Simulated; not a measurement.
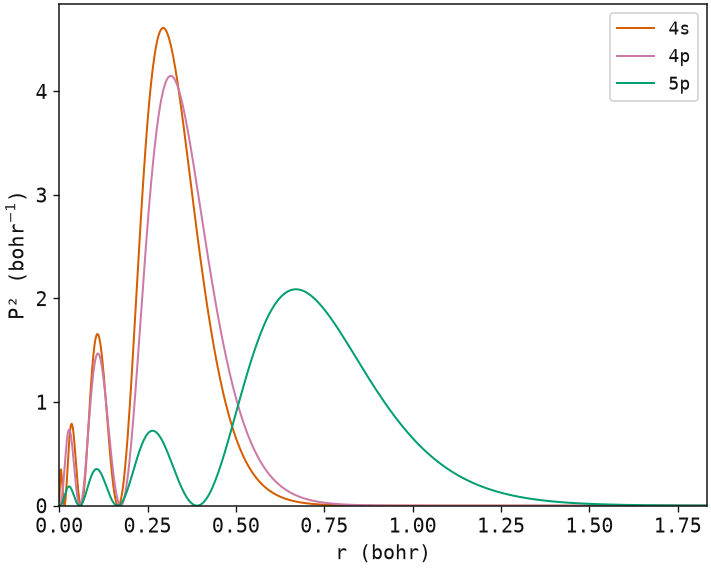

System: the plutonium ion Pu¹⁶⁺, configuration [Xe] 4f14 5d10. The calculation used the in-house radial solver at this level: scalar-relativistic Kohn-Sham, LB94 model potential, spin-unpolarised, spherical densities, finite nucleus.

The plot shows the radial probability densities P² of 4s, 5p and 4p.

Q: Read the plot.

Answer: 4s: outer maximum at 0.294 bohr, ⟨r⟩ = 0.309 bohr, 3 nodes, eigenvalue −1823 eV; 4p: outer maximum at 0.316 bohr, ⟨r⟩ = 0.334 bohr, 2 nodes, eigenvalue −1459 eV; 5p: outer maximum at 0.670 bohr, ⟨r⟩ = 0.705 bohr, 3 nodes, eigenvalue −517.6 eV.

Run time: the run behind this took 10 s on one thread (processor not recorded).
